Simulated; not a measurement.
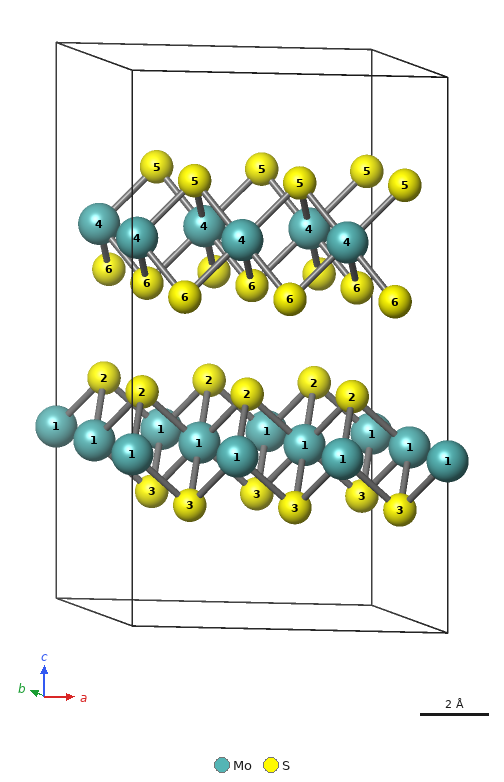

Figure 1. The structure as given in the input (ball-and-stick view of the 3 × 2 repeat of the cell, with the vacuum cut short, seen slightly off an axis; atoms are numbered from 1 in the order of the input). Near neighbours in the crystal (not all of them lie inside the picture): Mo has 6 S at 2.42 Å; S has 3 Mo at 2.42 Å.

**Single-point calculation of MoS2**

System: MoS2 (slab, 6 atoms in the cell).
Method: DFT, PBE, dispersion d3bj, plane waves, PAW, no spin polarisation.

Figures and captions count atoms from 1; the log counts them from 0 in places.

### Input
```yaml
crystal:
  lattice:
    - [3.1348060201, 0.0, 0.0]
    - [-1.56740301, 2.7148216493, 0.0]
    - [0.0, 0.0, 23.9377984851]
  atoms:
    - { symbol: Mo, position: [0.0, 0.0, 0.2551435254] }
    - { symbol: S, position: [0.3333333334, 0.6666666667, 0.3221089776] }
    - { symbol: S, position: [0.6666666667, 0.3333333333, 0.1879872121] }
    - { symbol: Mo, position: [1.1666666666, 1.3333333333, 0.518908848] }
    - { symbol: S, position: [0.8333333334, 0.6666666667, 0.5860729523] }
    - { symbol: S, position: [0.5, 1.0, 0.451954728] }
basis:
  ecutwfc: 420
kpoints:
  mp_grid: { grid: [12, 12, 1] }
hamiltonian:
  xc: pbe
  dispersion: d3bj
scf:
  occupations: { method: gaussian, width: 0.3 }
  mixing: { algorithm: broyden, beta: 0.05 }
output:
  forces: true
  eigenvalues: true
efield:
  axis: 3
  dipole_correction: true
  ramp_width: 0.04
```

Machine: 1 thread of Arm Neoverse N1, 98 GiB of memory available, shared host.

Run as:
```bash
dft run input.yaml --threads 1 --pin off --max-ram 3072MiB --backend cpu --events-out ev --progress --plain --runs-dir out
```

### What the program printed
```
Engine: dft, aarch64-unknown-linux-gnu
Pseudopotentials: kind: paw
Pseudopotential: Mo, paw, valence charge 14, recommended cutoff 420 eV (normal), Mo.paw
Pseudopotential: S, paw, valence charge 6, recommended cutoff 420 eV (normal), S.paw
Functional definition: PBE
  parameter kappa = 0.804
  parameter beta = 0.06672455060314922
  exchange = pbe_x(kappa = kappa, mu = beta*pi^2/3)
  correlation = pbe_c(beta = beta)
Crystal: 6 atoms, lattice volume = 203.721 Å³
Basis set: ecut = 420 eV, 3957 PW (Γ), exchange–correlation on 48×48×324 points (8 copies of the dense FFT grid, shifted against one another)
Bands: 32, of which v1, the nominal top of the filled ones, is band 26 counted from 1 (25 counted from 0)
Symmetry: 2 space group operations
Space group: Cm (ITA 8), of the structure as read, at distance tolerance 5.9e-5 Å
k-points: 43 of 144 (time reversal used)
Non-local potential: Mo, projectors of the file, l = 0: 3, l = 1: 2, l = 2: 2, l = 3: 1
Non-local potential: S, projectors of the file, l = 0: 2, l = 1: 2, l = 2: 2
PAW form: soft (Blöchl's): semilocal exchange-correlation on the pseudo side does not see the compensation charge
PAW one-centre angular grid: Mo, 590 points (default); XC on 64 Gauss nodes
PAW one-centre angular grid: S, 110 points (default); XC on 64 Gauss nodes
Initial density: superposition of atomic densities (neutral atoms: chi_scale 0, normalization atom), corrected by the library's trained network
Initial wavefunctions: pseudopotential atomic-orbital guess
Functional: x = pbe(κ = 0.804, μ = 0.2195149727645171), c = pbe(β = 0.06672455060314922)
SCF iter   1: F=—  HF=-13526.156810 eV  |F-HF|=—  |Δ(HF+E_count)|=         —  Δρ=3.66e-3  dr2=6.01e-2  ethr=1.77e-3  p=-0.000 e·Å  D=-2.15e-4 V/Å  ΔV_dip=0.01 eV  dr2_dipole=1.22e-5  V_vac-E_F(+/−)=5.26/5.26 eV  ⟨swp⟩=8.1  Hψ=7491  notcnv=0
efield: sawtooth ramp at fractional position 0.8670 (placed from the atoms, in the widest stretch of the axis that holds none; the zero of the levels goes with the place), width 0.0400; the density the first Hamiltonian is built on has a dipole p = -0.000 e·Å; the dipole correction subtracts the counter field D = -2.15e-4 V/Å, which shifts the + side's vacuum level by +0.01 eV against the − side's; the planar-averaged density in the ramp window peaks in size at 8.1e-5 e/Å³
preconditioner: auto → LDOS  [metal: Δε(μ)=0.007 eV  Ē_g=7.424 eV  σ=0.300 eV  W_gap=0.01  n_scr=16 (ndim 8)  ℏωp=15.6 eV  f_vac=0.465  D(μ)=2.61/eV (n_scr^D=10)  β=0.05 kept]
SCF iter   2: F=—  HF=-13526.155508 eV  |F-HF|=—  |Δ(HF+E_count)|=   1.30e-3  Δρ=3.42e-3  dr2=5.17e-2  ethr=1.16e-4  p=-0.000 e·Å  D=-2.08e-4 V/Å  ΔV_dip=0.00 eV  dr2_dipole=7.81e-6  V_vac-E_F(+/−)=5.26/5.26 eV  ⟨swp⟩=1.0  Hψ=1742  notcnv=0  κ⁻¹=1.0e0(r=1)
SCF iter   3: F=—  HF=-13526.150772 eV  |F-HF|=—  |Δ(HF+E_count)|=   4.74e-3  Δρ=9.03e-4  dr2=1.91e-3  ethr=9.95e-5  p=-0.000 e·Å  D=-1.14e-4 V/Å  ΔV_dip=0.00 eV  dr2_dipole=1.31e-7  V_vac-E_F(+/−)=5.20/5.19 eV  ⟨swp⟩=2.1  Hψ=1972  notcnv=0  κ⁻¹=2.4e-4(r=2)
SCF iter   4: F=—  HF=-13526.151282 eV  |F-HF|=—  |Δ(HF+E_count)|=   5.11e-4  Δρ=7.25e-4  dr2=8.01e-4  ethr=3.68e-6  p=-0.000 e·Å  D=-9.96e-5 V/Å  ΔV_dip=0.00 eV  dr2_dipole=8.89e-7  V_vac-E_F(+/−)=5.18/5.18 eV  ⟨swp⟩=2.9  Hψ=2718  notcnv=0  κ⁻¹=6.6e-5(r=3)
SCF iter   5: F=—  HF=-13526.151489 eV  |F-HF|=—  |Δ(HF+E_count)|=   2.06e-4  Δρ=2.37e-4  dr2=8.41e-5  ethr=1.54e-6  p=-0.000 e·Å  D=-1.42e-4 V/Å  ΔV_dip=0.00 eV  dr2_dipole=1.82e-7  V_vac-E_F(+/−)=5.16/5.15 eV  ⟨swp⟩=2.1  Hψ=2440  notcnv=0  κ⁻¹=3.2e-5(r=4)
SCF iter   6: F=—  HF=-13526.151493 eV  |F-HF|=—  |Δ(HF+E_count)|=   4.75e-6  Δρ=2.15e-4  dr2=6.80e-5  ethr=1.62e-7  p=-0.000 e·Å  D=-1.41e-4 V/Å  ΔV_dip=0.00 eV  dr2_dipole=1.43e-7  V_vac-E_F(+/−)=5.16/5.15 eV  ⟨swp⟩=1.2  Hψ=1391  notcnv=0  κ⁻¹=1.1e-5(r=5)
SCF iter   7: F=—  HF=-13526.151540 eV  |F-HF|=—  |Δ(HF+E_count)|=   4.66e-5  Δρ=4.56e-5  dr2=2.91e-6  ethr=1.31e-7  p=-0.000 e·Å  D=-1.29e-4 V/Å  ΔV_dip=0.00 eV  dr2_dipole=2.89e-9  V_vac-E_F(+/−)=5.15/5.15 eV  ⟨swp⟩=2.2  Hψ=2228  notcnv=0  κ⁻¹=2.0e-7(r=6)
SCF iter   8: F=—  HF=-13526.151540 eV  |F-HF|=—  |Δ(HF+E_count)|=   4.18e-7  Δρ=4.26e-5  dr2=2.42e-6  ethr=5.59e-9  p=-0.000 e·Å  D=-1.28e-4 V/Å  ΔV_dip=0.00 eV  dr2_dipole=1.68e-9  V_vac-E_F(+/−)=5.15/5.15 eV  ⟨swp⟩=1.8  Hψ=1958  notcnv=0  κ⁻¹=1.3e-7(r=7)
SCF iter   9: F=—  HF=-13526.151543 eV  |F-HF|=—  |Δ(HF+E_count)|=   2.16e-6  Δρ=1.56e-5  dr2=3.92e-7  ethr=4.65e-9  p=-0.000 e·Å  D=-1.28e-4 V/Å  ΔV_dip=0.00 eV  dr2_dipole=1.11e-11  V_vac-E_F(+/−)=5.15/5.15 eV  ⟨swp⟩=2.0  Hψ=2034  notcnv=0  κ⁻¹=2.0e-8(r=8)
SCF iter  10: F=—  HF=-13526.151543 eV  |F-HF|=—  |Δ(HF+E_count)|=   1.75e-7  Δρ=1.14e-5  dr2=2.26e-7  ethr=1.92e-10  p=-0.000 e·Å  D=-1.28e-4 V/Å  ΔV_dip=0.00 eV  dr2_dipole=3.65e-11  V_vac-E_F(+/−)=5.15/5.15 eV  ⟨swp⟩=6.1  Hψ=5967  notcnv=0  κ⁻¹=1.2e-8(r=8)
SCF iter  11: F=-13526.151543 eV  HF=-13526.151543 eV  |F-HF|=9.09e-8  |Δ(HF+E_count)|=   2.81e-7  Δρ=4.99e-6  dr2=3.79e-8  ethr=1.92e-10  p=-0.000 e·Å  D=-1.29e-4 V/Å  ΔV_dip=0.00 eV  dr2_dipole=9.91e-13  V_vac-E_F(+/−)=5.15/5.15 eV  ⟨swp⟩=3.3  Hψ=5796  notcnv=0
SCF 1 converged in 11 iterations: F = -13526.151543 eV  dr2 = 3.79e-8
  greatest PAW one-centre occupation: 0.998 electrons in one spin orbital (limit 2), on the Mo atom at site 3 (counted from 0), in its partial waves of l = 0
```

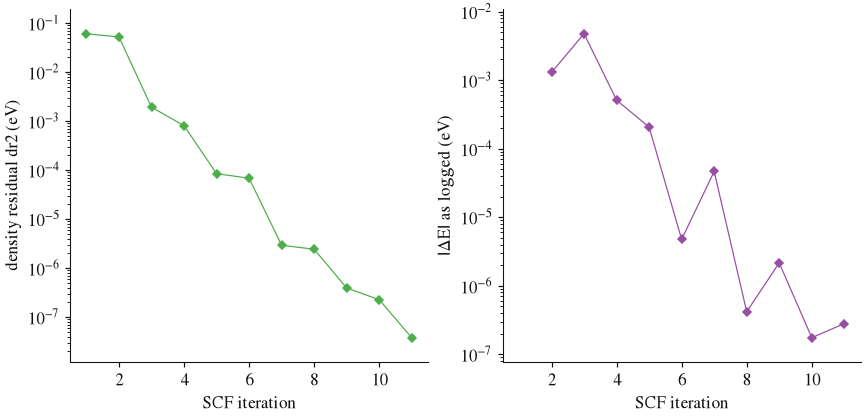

Figure 2. Convergence of the self-consistent field: density residual dr2 and size of the energy change against the SCF iteration. The residual falls at every step.

```
SCF converged after 11 iterations
Stability not checked: this state was not tested for a lower state beside it, because the mixer in use, unlike msr1, does not test its closes by its own steps (another_mixer; see scf.mixing.algorithm and scf.lower_state_search)
Free energy (F): -13526.151543 eV
Harris-Foulkes:  -13526.151543 eV  (|F-HF|=9.09e-8)
Internal energy: -13526.035125 eV  (E = F + TS)
E sigma→0 (E₀):  -13526.093334 eV
Entropy (-TS):   -0.116418 eV (-19.403 meV/atom)
Fermi energy:    3.380233 eV
Dipole field:    D = -0.000128 V/Å  (p = -0.000144 e·Å, saw-weighted, corrected)
Work function:   Φ+ = 5.1507 eV   Φ− = 5.1476 eV
Levels:          The Fermi level and band energies are counted from a zero that moves with the ramp; work functions are not
--- Per-component energies (eV) ---
  E_band       = -709.813132
  E_kinetic    = 1312.073415
  E_local      = -33791.216299  (includes V_loc(G=0)·N_el)
  E_nonlocal   = 399.127090
  E_hartree    = 16243.174312
  E_xc         = -756.430667
  E_vxc        = -809.231893  (∫ρ·V_xc dr)
  E_paw        = -8803.226308  (= ΣΔE_a)
  E_vpaw       = -306.912955  (= ΣTr[D̂ρ^β])
  E_aug_tail   = 0.000088  (compensation charges beyond the density's cutoff)
  E_efield     = 0.000000  (sawtooth field / dipole correction)
  E_vefield    = -0.000000  (∫n·V_field dr)
  E_ewald      = 11872.686927
  E_disp       = -2.223682  (pairwise vdW)
  E_smearing   = -0.116418  (= −TS)
  E_closure    = -0.000000  (closes the sum)
  Σ components = -13526.151543   (vs F -13526.151543, Δ=0.00e0)
--- Forces (eV/Å), atoms counted from 1 ---
  atom   1  Mo    -0.00000000    -0.03733191     0.00871968
  atom   2  S     -0.00000000    -0.06832237    -0.02198250
  atom   3  S      0.00000000     0.00323604    -0.00196829
  atom   4  Mo     0.00000000     0.02438355    -0.00776227
  atom   5  S     -0.00000000    -0.00219134     0.00225295
  atom   6  S      0.00000000     0.08023288     0.02073555
  max |Σ_I F_I| component: 6.84e-6 eV/Å
--- Band table (eV; the first three rows and the last of 43) ---
  k-point 0: bands = ["-58.3293", "-58.3280", "-32.4183", "-32.4182", "-32.2636", "-32.2632", "-32.2620", "-32.2606", "-11.6288", "-11.4929", "-10.5241", "-10.3313", "-3.3505", "-2.8549", "-0.2908", "-0.2903", "-0.2856", "-0.2836", "-0.1844", "0.8048", "2.0895", "2.5805", "2.5812", "2.5819", "2.5842", "2.7940", "3.3606", "3.3754", "3.3934", "3.4051", "6.6428", "6.6639"]
  k-point 1: bands = ["-58.3263", "-58.3249", "-32.4125", "-32.4125", "-32.2928", "-32.2913", "-32.2699", "-32.2672", "-11.5155", "-11.3791", "-10.4792", "-10.2926", "-3.2073", "-2.7099", "-0.9504", "-0.6946", "-0.2266", "-0.2178", "0.3752", "1.0699", "1.8480", "1.9508", "2.1961", "2.2146", "2.2219", "2.6957", "3.5120", "3.6533", "3.7118", "3.7518", "6.2851", "6.3631"]
  k-point 2: bands = ["-58.3180", "-58.3167", "-32.3971", "-32.3970", "-32.3719", "-32.3702", "-32.2880", "-32.2854", "-11.1916", "-11.0547", "-10.3505", "-10.1824", "-2.8199", "-2.3229", "-1.5715", "-1.2934", "-0.1066", "-0.0918", "0.3898", "0.5122", "0.9664", "1.4361", "1.7302", "1.7580", "2.1256", "2.4774", "3.6432", "3.9192", "4.1033", "4.1548", "5.7916", "5.9870"]
  k-point 42: bands = ["-58.2840", "-58.2826", "-32.6070", "-32.6043", "-32.4452", "-32.4436", "-32.3319", "-32.3318", "-9.7087", "-9.5773", "-9.5003", "-9.4145", "-2.6554", "-2.5691", "-2.2331", "-2.1048", "-1.2601", "-0.9385", "-0.8494", "-0.8084", "-0.6973", "-0.3256", "0.2525", "0.4306", "3.2621", "3.4023", "3.4838", "3.6822", "5.2105", "5.2853", "5.5293", "5.8134"]
```

### Summary

```csv
quantity,value
outcome,converged
electrons treated,52
free energy,−13526.1515 eV
Fermi energy,3.380 eV
gap on the k-point mesh,none (metallic)
largest force (length of the vector),0.083 eV/Å
wall time,49 s
peak memory,0.49 GiB
```

### Notes

Settings chosen away from the usual ones: scf.mixing.algorithm set to broyden; scf.mixing.beta set to 0.05; scf.occupations.width set to 0.3 (from 0.1). These settings are looser than, or depart from, a standard set-up, so the numbers are not reference values for this system.
